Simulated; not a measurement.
Geometry relaxation, with input and output: SiN3H9O (part 1 of 3)

SiN3H9O, computed with RKS PBE0/6-31G*.

It belongs to a series of runs on one base structure; here: end point B relaxed.

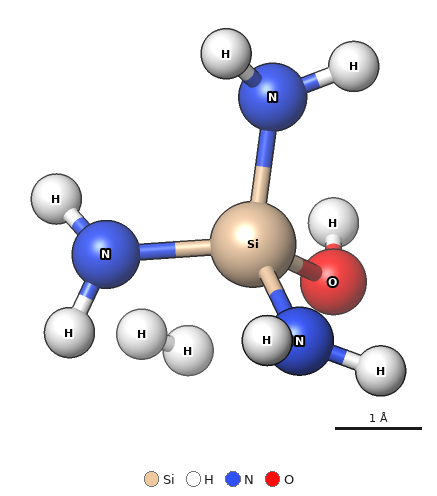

**Figure 1.** The input geometry (ball-and-stick view, seen at a tilt). Bond lengths as drawn: H–H 0.71 Å, H–N 1.01 Å, H–O 0.97 Å, N–Si 1.72 to 1.74 Å and O–Si 1.67 Å.

Input:
```yaml
crystal:
  periodic: [false, false, false]
  atoms:
    - { symbol: Si, position_ang: [0.220522, -0.513691, -0.360035] }
    - { symbol: H, position_ang: [-0.312802, 0.453993, 2.076932] }
    - { symbol: "N", position_ang: [1.759043, -0.097955, -0.997588] }
    - { symbol: H, position_ang: [2.535547, -0.734936, -0.901476] }
    - { symbol: H, position_ang: [1.835699, 0.483961, -1.817986] }
    - { symbol: "N", position_ang: [-0.595294, 0.995615, -0.247242] }
    - { symbol: H, position_ang: [-1.574813, 1.027882, -0.001832] }
    - { symbol: H, position_ang: [-0.095637, 1.800185, 0.104325] }
    - { symbol: "N", position_ang: [-0.964761, -1.48475, -1.174302] }
    - { symbol: H, position_ang: [-0.739434, -2.451335, -1.370593] }
    - { symbol: H, position_ang: [-1.445058, -1.069473, -1.962462] }
    - { symbol: O, position_ang: [0.669185, -1.473839, 0.934674] }
    - { symbol: H, position_ang: [-0.07492, -1.992944, 1.263406] }
    - { symbol: H, position_ang: [0.003923, -0.029213, 2.487179] }
basis:
  gaussian: { orbitals: "6-31G*" }
hamiltonian:
  xc: pbe0
relax:
  f_tol: 0.03
  max_steps: 50
output:
  orbitals: {}
```

Command:
```bash
dft run input.yaml --threads 2 --pin off --max-ram 3072MiB --backend cpu --events-out ev --progress --plain --runs-dir out
```

Log:
```
The last accepted step is kept in [file] (removed where the run ends without a failure and the disk answers)
Engine: dft, x86_64-unknown-linux-gnu
Functional definition: PBE0
  parameter a = 0.25
  parameter kappa = 0.804
  parameter beta = 0.06672455060314922
  exchange = (1 - a)*pbe_x(kappa = kappa, mu = beta*pi^2/3) + a*exact_x
  correlation = pbe_c(beta = beta)
1109 factors; integrals over basis functions are off by at most 3.5e-4 eV
mean field evaluation 1: about -14517.7388 eV, gradient 8.9e1 eV
mean field evaluation 2: about -14508.9995 eV, gradient 1.1e2 eV
mean field evaluation 4: about -14532.3529 eV, gradient 3.6e0 eV
mean field evaluation 8: about -14532.3995 eV, gradient 9.0e-2 eV
mean field evaluation 16: about -14532.3995 eV, gradient 1.5e-5 eV
mean field -14532.39951920 eV, -534.0558319165 hartree, gradient 1.5e-5 eV, S^2 0.000000; 0 other end points of the search recorded, 0 dependent functions left out
the calculation of the forces begins
reference -14532.39954435 eV, -534.0558328408 hartree; 26, 26 occupied and 71, 71 virtual orbitals, 1109 factors
relax step   1: F+E_penalty+E_count = -14532.39951920 eV  Δ(F+E_penalty+E_count) = +0.000e0 eV  max|allowed force component| = 1.159e0 eV/Å  Δτ_max = 0.0000 Å  (26 SCF iters, accepted)
these checks for a lower state are left out or cut short: starts, cluster_reference, orbital_swaps, neighbouring_geometries, increment
1109 factors; integrals over basis functions are off by at most 3.6e-4 eV
mean field -14532.55595397 eV, -534.0615807883 hartree, gradient 7.9e-6 eV, S^2 0.000000; 0 other end points of the search recorded, 0 dependent functions left out
[... from here on the field's lines of each further geometry are left out, up to the last ...]
relax step   2: F+E_penalty+E_count = -14532.55595397 eV  Δ(F+E_penalty+E_count) = -1.564e-1 eV  max|allowed force component| = 2.189e-1 eV/Å  Δτ_max = 0.1941 Å  (28 SCF iters, accepted)
relax step   3: F+E_penalty+E_count = -14532.62090652 eV  Δ(F+E_penalty+E_count) = -6.495e-2 eV  max|allowed force component| = 1.652e-1 eV/Å  Δτ_max = 0.1928 Å  (28 SCF iters, accepted)
relax step   4: F+E_penalty+E_count = -14532.65895870 eV  Δ(F+E_penalty+E_count) = -3.805e-2 eV  max|allowed force component| = 1.318e-1 eV/Å  Δτ_max = 0.2000 Å  (28 SCF iters, accepted)
relax step   5: F+E_penalty+E_count = -14532.66947222 eV  Δ(F+E_penalty+E_count) = -1.051e-2 eV  max|allowed force component| = 2.260e-1 eV/Å  Δτ_max = 0.2000 Å  (28 SCF iters, accepted)
relax step   6: F+E_penalty+E_count = -14532.67931716 eV  Δ(F+E_penalty+E_count) = -9.845e-3 eV  max|allowed force component| = 1.320e-1 eV/Å  Δτ_max = 0.1837 Å  (28 SCF iters, accepted)
relax step   7: F+E_penalty+E_count = -14532.68489556 eV  Δ(F+E_penalty+E_count) = -5.578e-3 eV  max|allowed force component| = 4.152e-2 eV/Å  Δτ_max = 0.1485 Å  (28 SCF iters, accepted)
relax step   8: F+E_penalty+E_count = -14532.65532635 eV  Δ(F+E_penalty+E_count) = +2.957e-2 eV  max|allowed force component| = 1.132e0 eV/Å  Δτ_max = 0.1948 Å  (28 SCF iters, rejected (line search))
relax step   9: F+E_penalty+E_count = -14532.69035865 eV  Δ(F+E_penalty+E_count) = -5.463e-3 eV  max|allowed force component| = 4.261e-2 eV/Å  Δτ_max = 0.0704 Å  (29 SCF iters, accepted)
relax step  10: F+E_penalty+E_count = -14532.69644940 eV  Δ(F+E_penalty+E_count) = -6.091e-3 eV  max|allowed force component| = 6.743e-2 eV/Å  Δτ_max = 0.0691 Å  (29 SCF iters, accepted)
relax step  11: F+E_penalty+E_count = -14532.70001944 eV  Δ(F+E_penalty+E_count) = -3.570e-3 eV  max|allowed force component| = 3.593e-1 eV/Å  Δτ_max = 0.0838 Å  (29 SCF iters, accepted)
relax step  12: F+E_penalty+E_count = -14532.57368641 eV  Δ(F+E_penalty+E_count) = +1.263e-1 eV  max|allowed force component| = 2.020e0 eV/Å  Δτ_max = 0.1947 Å  (28 SCF iters, rejected (line search))
relax step  13: F+E_penalty+E_count = -14532.70736687 eV  Δ(F+E_penalty+E_count) = -7.347e-3 eV  max|allowed force component| = 1.200e-1 eV/Å  Δτ_max = 0.0773 Å  (29 SCF iters, accepted)
relax step  14: F+E_penalty+E_count = -14532.71231621 eV  Δ(F+E_penalty+E_count) = -4.949e-3 eV  max|allowed force component| = 1.128e-1 eV/Å  Δτ_max = 0.1000 Å  (29 SCF iters, accepted)
relax step  15: F+E_penalty+E_count = -14532.69915571 eV  Δ(F+E_penalty+E_count) = +1.316e-2 eV  max|allowed force component| = 8.205e-1 eV/Å  Δτ_max = 0.1066 Å  (29 SCF iters, rejected (line search))
relax step  16: F+E_penalty+E_count = -14532.71431304 eV  Δ(F+E_penalty+E_count) = -1.997e-3 eV  max|allowed force component| = 4.419e-2 eV/Å  Δτ_max = 0.0533 Å  (29 SCF iters, accepted)
relax step  17: F+E_penalty+E_count = -14532.71533867 eV  Δ(F+E_penalty+E_count) = -1.026e-3 eV  max|allowed force component| = 3.253e-2 eV/Å  Δτ_max = 0.0586 Å  (29 SCF iters, accepted)
relax step  18: F+E_penalty+E_count = -14532.71214559 eV  Δ(F+E_penalty+E_count) = +3.193e-3 eV  max|allowed force component| = 2.872e-1 eV/Å  Δτ_max = 0.0178 Å  (29 SCF iters, rejected (line search))
relax step  19: F+E_penalty+E_count = -14532.71546221 eV  Δ(F+E_penalty+E_count) = -1.235e-4 eV  max|allowed force component| = 3.848e-3 eV/Å  Δτ_max = 0.0087 Å  (22 SCF iters, accepted)
relax step  20: F+E_penalty+E_count = -14532.71578755 eV  Δ(F+E_penalty+E_count) = -3.253e-4 eV  max|allowed force component| = 4.775e-2 eV/Å  Δτ_max = 0.0549 Å  (29 SCF iters, accepted)
relax step  21: F+E_penalty+E_count = -14532.71613114 eV  Δ(F+E_penalty+E_count) = -3.436e-4 eV  max|allowed force component| = 6.242e-2 eV/Å  Δτ_max = 0.0516 Å  (29 SCF iters, accepted)
relax step  22: F+E_penalty+E_count = -14532.71690062 eV  Δ(F+E_penalty+E_count) = -7.695e-4 eV  max|allowed force component| = 3.126e-2 eV/Å  Δτ_max = 0.1257 Å  (27 SCF iters, accepted)
relax step  23: F+E_penalty+E_count = -14532.71750732 eV  Δ(F+E_penalty+E_count) = -6.067e-4 eV  max|allowed force component| = 5.489e-2 eV/Å  Δτ_max = 0.1857 Å  (28 SCF iters, accepted)
relax step  24: F+E_penalty+E_count = -14532.71778089 eV  Δ(F+E_penalty+E_count) = -2.736e-4 eV  max|allowed force component| = 7.213e-2 eV/Å  Δτ_max = 0.0650 Å  (29 SCF iters, accepted)
relax step  25: F+E_penalty+E_count = -14532.71809806 eV  Δ(F+E_penalty+E_count) = -3.172e-4 eV  max|allowed force component| = 6.323e-2 eV/Å  Δτ_max = 0.0511 Å  (28 SCF iters, accepted)
relax step  26: F+E_penalty+E_count = -14532.71874059 eV  Δ(F+E_penalty+E_count) = -6.425e-4 eV  max|allowed force component| = 6.474e-2 eV/Å  Δτ_max = 0.1531 Å  (27 SCF iters, accepted)
relax step  27: F+E_penalty+E_count = -14532.71898807 eV  Δ(F+E_penalty+E_count) = -2.475e-4 eV  max|allowed force component| = 6.905e-2 eV/Å  Δτ_max = 0.0727 Å  (29 SCF iters, accepted)
relax step  28: F+E_penalty+E_count = -14532.71921626 eV  Δ(F+E_penalty+E_count) = -2.282e-4 eV  max|allowed force component| = 6.812e-2 eV/Å  Δτ_max = 0.0500 Å  (29 SCF iters, accepted)
relax step  29: F+E_penalty+E_count = -14532.71965769 eV  Δ(F+E_penalty+E_count) = -4.414e-4 eV  max|allowed force component| = 5.632e-2 eV/Å  Δτ_max = 0.1042 Å  (28 SCF iters, accepted)
relax step  30: F+E_penalty+E_count = -14532.71989443 eV  Δ(F+E_penalty+E_count) = -2.367e-4 eV  max|allowed force component| = 8.443e-2 eV/Å  Δτ_max = 0.1071 Å  (28 SCF iters, accepted)
relax step  31: F+E_penalty+E_count = -14532.72001318 eV  Δ(F+E_penalty+E_count) = -1.188e-4 eV  max|allowed force component| = 6.642e-2 eV/Å  Δτ_max = 0.0273 Å  (22 SCF iters, accepted)
relax step  32: F+E_penalty+E_count = -14532.72018784 eV  Δ(F+E_penalty+E_count) = -1.747e-4 eV  max|allowed force component| = 2.132e-2 eV/Å  Δτ_max = 0.0443 Å  (29 SCF iters, accepted)
relax step  33: F+E_penalty+E_count = -14532.72025897 eV  Δ(F+E_penalty+E_count) = -7.112e-5 eV  max|allowed force component| = 9.762e-3 eV/Å  Δτ_max = 0.0622 Å  (29 SCF iters, accepted)
the calculation of the forces begins
reference -14532.72031602 eV, -534.0676209821 hartree; 26, 26 occupied and 71, 71 virtual orbitals, 1109 factors
relax step  34: F+E_penalty+E_count = -14532.72028845 eV  Δ(F+E_penalty+E_count) = -2.948e-5 eV  max|allowed force component| = 9.024e-3 eV/Å  Δτ_max = 0.0464 Å  (29 SCF iters, accepted)
1109 factors; integrals over basis functions are off by at most 4.1e-4 eV
mean field evaluation 256: about -14532.7203 eV, gradient 3.9e-2 eV
```

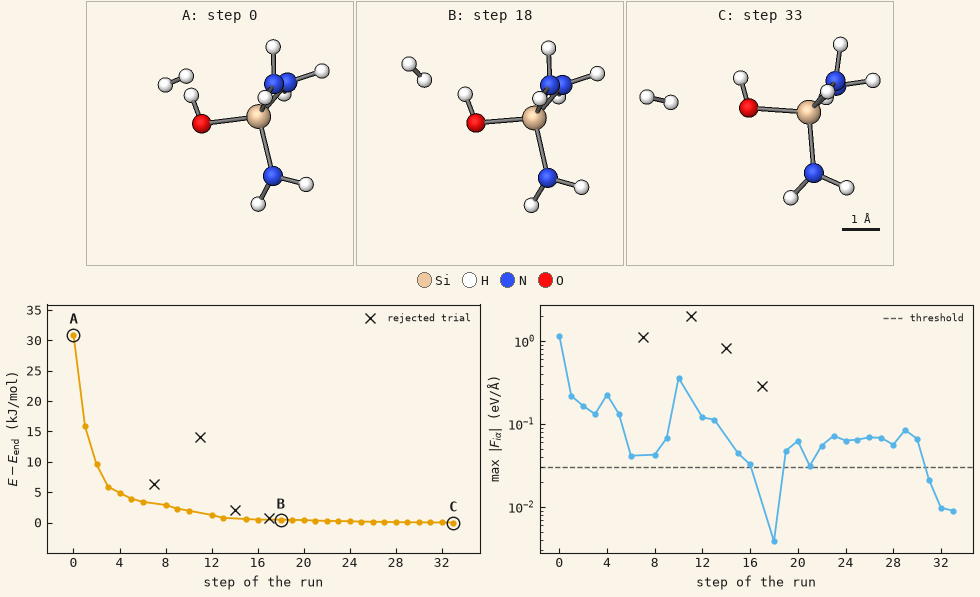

**Figure 2.** Frames of the relaxation (ball-and-stick view, seen at a tilt) above the curves, on which the letters mark them (the first geometry is step 0 here and step 1 in the log).

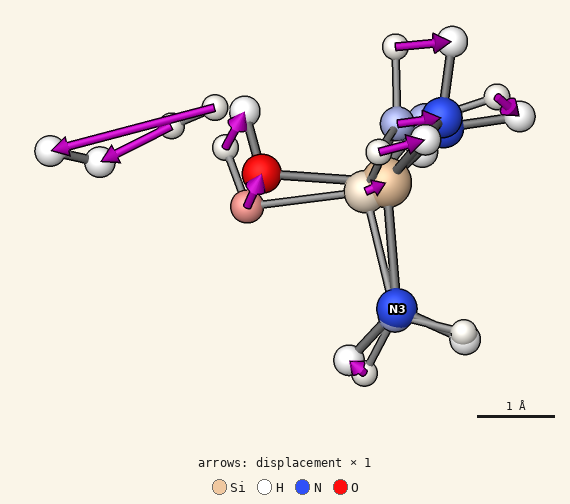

**Figure 3.** Start (faint) and end (solid) with the displacements as pink arrows, at true length (ball-and-stick view, seen at a tilt). The two geometries are laid on each other by the best rigid fit. The atom that moves furthest after the best rigid fit is H2 (2.24 Å). By element the largest moves are H 2.24 Å, N 0.60 Å, O 0.57 Å, Si 0.30 Å. Among the contacts that change: H2–H14 0.709 → 0.746 Å, Si1–O12 1.673 → 1.669 Å. Among the angles that change: N6–Si1–O12 125.5° → 121.4°. Over 33 geometry steps the energy falls by 30.9 kJ/mol. Largest force component: 1.2 eV/Å at the start, 0.009 eV/Å at the end. The line search rejected the trial steps at points 7, 11, 14, 17 (counted from 0) and went back. (Atoms are counted from 1 in the order of the input.)

```
mean field -14532.72028845 eV, -534.0676199690 hartree, gradient 7.4e-6 eV, S^2 0.000000; 1 other end points of the search recorded, 0 dependent functions left out
the calculation of the forces begins
reference -14532.72031602 eV, -534.0676209821 hartree; 26, 26 occupied and 71, 71 virtual orbitals, 1109 factors
Total energy: -14532.72031602 eV, -534.0676209821 hartree
Atom 0 at     0.069974    -0.431053    -0.590668 Å, force    -0.003153    -0.000908     0.000506 eV/Å
Atom 1 at     0.507888     0.009850     4.010728 Å, force    -0.000745    -0.003165    -0.007823 eV/Å
Atom 2 at     1.715344    -0.085214    -0.933847 Å, force     0.009024     0.000749     0.000051 eV/Å
Atom 3 at     2.441433    -0.658131    -0.529433 Å, force    -0.003954     0.002750    -0.002841 eV/Å
Atom 4 at     1.987033     0.310072    -1.821460 Å, force    -0.001474    -0.002191     0.003776 eV/Å
Atom 5 at    -0.761046     1.042497    -0.883374 Å, force    -0.005221     0.008528    -0.001846 eV/Å
Atom 6 at    -1.770326     1.069981    -0.848394 Å, force     0.002579    -0.003728    -0.000335 eV/Å
Atom 7 at    -0.352384     1.900453    -0.540383 Å, force     0.001940    -0.001577    -0.000551 eV/Å
Atom 8 at    -0.890834    -1.583289    -1.459458 Å, force    -0.002941    -0.005837    -0.004951 eV/Å
Atom 9 at    -0.618282    -2.557280    -1.430535 Å, force    -0.001841     0.004835    -0.001093 eV/Å
Atom 10 at    -1.193632    -1.332936    -2.392027 Å, force     0.003246    -0.001222     0.007706 eV/Å
Atom 11 at     0.191233    -1.070813     0.946029 Å, force     0.002799    -0.001190     0.002293 eV/Å
Atom 12 at    -0.619395    -1.518219     1.215579 Å, force    -0.001362    -0.000035    -0.002224 eV/Å
Atom 13 at     0.514195    -0.182418     3.290243 Å, force     0.001103     0.002992     0.007332 eV/Å
Dipole moment:    -0.148700    -0.130013    -0.363570 e Å
```

Trajectory as extended XYZ (Å, eV, eV/Å), 34 frames, from step=1 to step=34:
```
14
Properties=species:S:1:pos:R:3:forces:R:3 step=1 energy=-14532.39952
Si    0.2205   -0.5137   -0.3600    0.1393  -0.3298  -0.2540
H    -0.3128    0.4540    2.0769   -0.7426   1.1594  -0.4118
N     1.7590   -0.0980   -0.9976    0.0006   0.0298   0.0024
H     2.5355   -0.7349   -0.9015   -0.0031  -0.0194   0.0106
H     1.8357    0.4840   -1.8180    0.0030   0.0068  -0.0041
N    -0.5953    0.9956   -0.2472    0.0048  -0.0028   0.0028
H    -1.5748    1.0279   -0.0018   -0.0017  -0.0002  -0.0030
H    -0.0956    1.8002    0.1043    0.0020  -0.0027   0.0022
N    -0.9648   -1.4848   -1.1743   -0.0109   0.0159  -0.0299
H    -0.7394   -2.4513   -1.3706   -0.0014  -0.0018  -0.0031
H    -1.4451   -1.0695   -1.9625   -0.0044  -0.0101   0.0042
O     0.6692   -1.4738    0.9347    0.0395  -0.1256  -0.4053
H    -0.0749   -1.9929    1.2634    0.0285   0.0184  -0.0134
H     0.0039   -0.0292    2.4872    0.5464  -0.7379   1.1023
14
Properties=species:S:1:pos:R:3:forces:R:3 step=2 energy=-14532.55595
Si    0.2287   -0.5346   -0.3989    0.0560  -0.1144  -0.0577
H    -0.3728    0.5564    2.2305   -0.0906   0.1385   0.1504
N     1.7671   -0.1048   -1.0227   -0.0083   0.0190  -0.0488
H     2.5463   -0.7378   -0.9226    0.0056  -0.0145  -0.0120
H     1.8472    0.4890   -1.8337    0.0262   0.0034  -0.0186
N    -0.5852    0.9762   -0.2539    0.0060  -0.0468   0.0277
H    -1.5643    1.0094   -0.0051    0.0204  -0.0184  -0.0169
H    -0.0837    1.7781    0.1025    0.0121  -0.0418  -0.0087
N    -0.9691   -1.4953   -1.2023    0.0052   0.0341  -0.0583
H    -0.7501   -2.4627   -1.3990   -0.0090  -0.0181  -0.0240
H    -1.4565   -1.0756   -1.9828   -0.0260  -0.0204  -0.0289
O     0.6888   -1.5141    0.8744   -0.0752   0.0216  -0.0982
H    -0.0615   -2.0069    1.2306    0.0629   0.0336  -0.0249
H    -0.0137    0.0362    2.6160    0.0146   0.0241   0.2189
14
Properties=species:S:1:pos:R:3:forces:R:3 step=3 energy=-14532.62091
Si    0.2334   -0.5451   -0.4358    0.0134  -0.0231   0.0222
H    -0.4061    0.6035    2.4145    0.0443  -0.0604   0.1652
N     1.7725   -0.1121   -1.0548   -0.0111   0.0041  -0.0595
H     2.5523   -0.7434   -0.9491    0.0095  -0.0084  -0.0207
H     1.8565    0.4836   -1.8639    0.0281  -0.0028  -0.0221
N    -0.5802    0.9649   -0.2810    0.0041  -0.0462   0.0681
H    -1.5593    0.9976   -0.0317    0.0253  -0.0245  -0.0165
H    -0.0781    1.7643    0.0802    0.0158  -0.0482  -0.0059
N    -0.9679   -1.5033   -1.2360    0.0224   0.0255  -0.0563
H    -0.7527   -2.4724   -1.4285   -0.0133  -0.0199  -0.0311
H    -1.4586   -1.0853   -2.0151   -0.0229  -0.0207  -0.0340
O     0.6938   -1.5200    0.8392   -0.1236   0.0356   0.0116
H    -0.0596   -1.9970    1.2116    0.0915   0.0484  -0.0407
H    -0.0249    0.0781    2.7835   -0.0834   0.1406   0.0195
14
Properties=species:S:1:pos:R:3:forces:R:3 step=4 energy=-14532.65896
Si    0.2380   -0.5516   -0.4649    0.0339  -0.1001  -0.1180
H    -0.4469    0.6579    2.6026   -0.0822   0.1035  -0.0034
N     1.7723   -0.1290   -1.1094    0.0120  -0.0263   0.0342
H     2.5463   -0.7693   -1.0141    0.0164  -0.0003  -0.0048
H     1.8536    0.4559   -1.9270   -0.0186  -0.0083  -0.0098
N    -0.5744    0.9460   -0.2838   -0.0471   0.1318   0.0283
H    -1.5509    0.9660   -0.0262    0.0063   0.0116   0.0014
H    -0.0647    1.7257    0.1081   -0.0260  -0.0026  -0.0054
N    -0.9480   -1.5095   -1.2947    0.0294  -0.0301   0.0479
H    -0.7316   -2.4781   -1.4897   -0.0002  -0.0080  -0.0139
H    -1.4375   -1.0950   -2.0771    0.0207   0.0184   0.0101
O     0.6839   -1.4831    0.8433   -0.0625  -0.0625  -0.0488
H    -0.0681   -1.9647    1.2106    0.0591   0.0328  -0.0164
H    -0.0508    0.1424    2.9552    0.0588  -0.0599   0.0988
```

Cost: the PBE0/6-31G* relaxation behind this (14 atoms in its input) took 44 s of wall time on 2 threads of AMD EPYC 9R45 (Zen 5), with a peak memory of 0.24 GiB. The host was shared, so the time is rough. The program was a development build.
